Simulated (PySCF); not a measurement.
EPR calculation, with input and output: CH$_{3}$N$_{2}$OSi

System: CH$_{3}$N$_{2}$OSi, multiplicity 2.
Method: UKS B3LYP, pcH-1 on C H N O Si, non-relativistic, mean-field spin-orbit, GIAO (PySCF 2.14.0).

It belongs to a series of runs on one base structure; here: H removed from N.

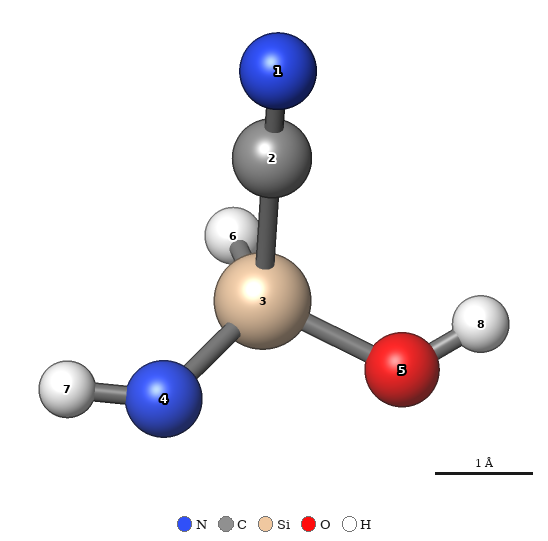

Figure 1. The structure as given in the input (ball-and-stick view, seen at a tilt; atoms are numbered from 1 in the order of the input). Bond lengths as drawn: C–N 1.14 Å, C–Si 1.91 Å, H–N 1.01 Å, H–O 0.95 Å, H–Si 1.46 Å, N–Si 1.67 Å and O–Si 1.62 Å.

Results in brief

- outcome: converged
- total energy: −514.135766 hartree
- ⟨S²⟩: 0.753
- isotropic g: 2.0059
- hardware: 1 CPU thread, shared host
- wall time: 17 s
- peak memory: 0.64 GiB

The input
```
{"job": {"kind": "epr", "basis": "pcH-1"}, "charge": 0, "multiplicity": 2}
N     -1.645285     2.014994     0.436516
C     -0.941375     1.155644     0.179973
Si     0.254367    -0.256316    -0.295787
N     -0.532638    -1.572888     0.357080
O      1.636965    -0.062845     0.518808
H      0.449475     0.001896    -1.723847
H     -1.317666    -2.035269    -0.069134
H      2.105215     0.764198     0.571826
```

The first line tells a small driver script what to run in PySCF; the rest is the geometry in Å.

Run as:
```bash
OMP_NUM_THREADS=1 python <driver script> task.json out
```

The program's output
```
UKS, coarse grid
  cycle   1  E = -513.99194536  |g| = 6.22e-01
  cycle   2  E = -513.62976697  |g| = 1.14e+00
  cycle   3  E = -514.12313646  |g| = 1.70e-01
  cycle   4  E = -514.13125176  |g| = 1.03e-01
  cycle   5  E = -514.13552871  |g| = 2.35e-02
  cycle   6  E = -514.13576870  |g| = 5.08e-03
  cycle   7  E = -514.13579108  |g| = 2.80e-03
  cycle   8  E = -514.13580273  |g| = 1.44e-03
  cycle   9  E = -514.13581148  |g| = 8.81e-04
UKS, final grid
  cycle   1  E = -514.13575999  |g| = 7.57e-04
  cycle   2  E = -514.13576224  |g| = 9.01e-04
  cycle   3  E = -514.13576308  |g| = 5.48e-04
  cycle   4  E = -514.13576472  |g| = 5.01e-04
  cycle   5  E = -514.13576635  |g| = 2.13e-04
  cycle   6  E = -514.13576639  |g| = 1.79e-05
  cycle   7  E = -514.13576639  |g| = 7.13e-06
E = -514.13576639 Eh   <S^2> = 0.7531 (exact 0.7500)
g shifts (ppm)      1          2          3
  rmc          -200       -200       -200
  gc             -4         41         38
  oz_so          83       1455       9784
  total        -121       1296       9622
hyperfine (MHz)  atom isotope    a_iso     a_fc   dipolar eigenvalues
    0   14N       0.32       0.32     -1.96     -1.41      3.37
    1   13C      69.55      69.57     -5.12     -3.77      8.89
    2  29Si      44.77      44.83     -1.07     -0.85      1.93
    3   14N      27.84      27.64    -42.16    -41.26     83.42
    4   17O       0.43       0.43     -1.07      0.36      0.71
    5    1H      34.70      34.70     -3.22     -2.86      6.07
    6    1H     -57.78     -57.99    -52.31     -9.16     61.47
    7    1H       0.20       0.20     -1.69     -1.48      3.18
```

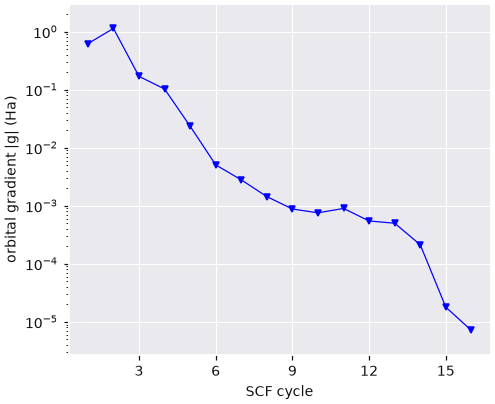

Figure 2. Convergence of the self-consistent field: orbital gradient |g| against the SCF cycle. All cycles printed in the log are drawn one after another.

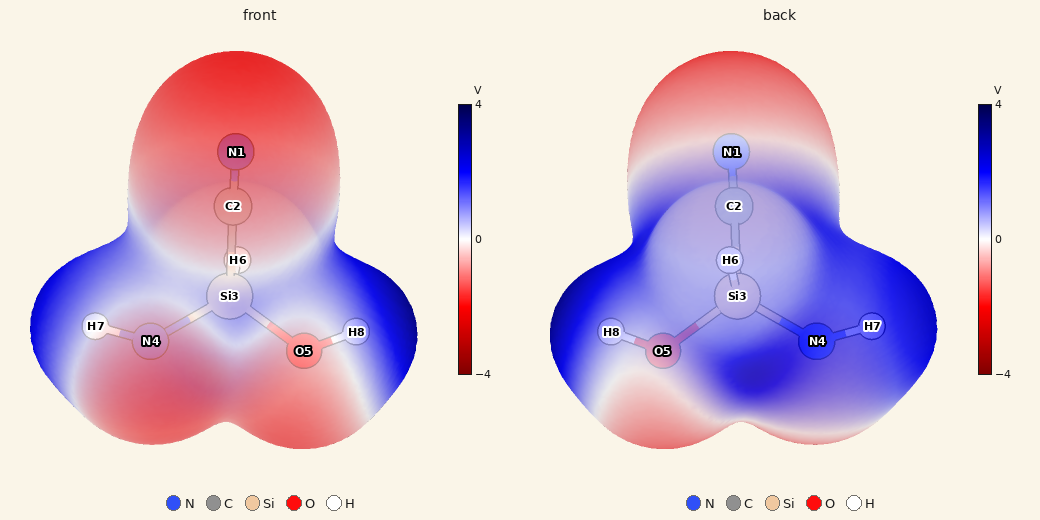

Figure 3. The molecular electrostatic potential painted on the density surface at 0.002 e/bohr³, seen at a tilt and from behind; the colour scale runs from red (negative) to blue (positive).

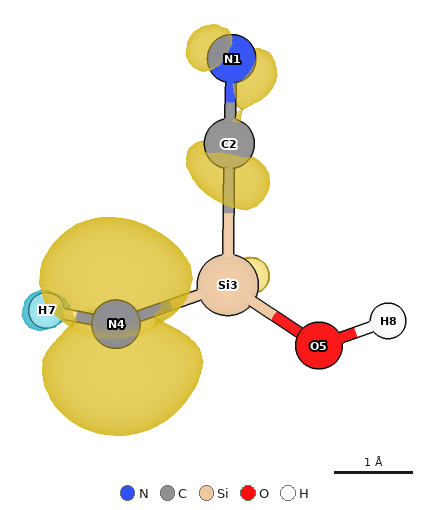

Figure 4. Isosurfaces of the spin density (α minus β) at +0.02 (yellow) and −0.02 e/Å³ (cyan), seen face on. The unpaired spin (1 electron) lies mostly on N4 (about 0.8) and Si3 (about 0.1), in electrons by Hirshfeld's partition.

Hardware: one thread of Arm Neoverse V2. The machine was shared with other jobs.
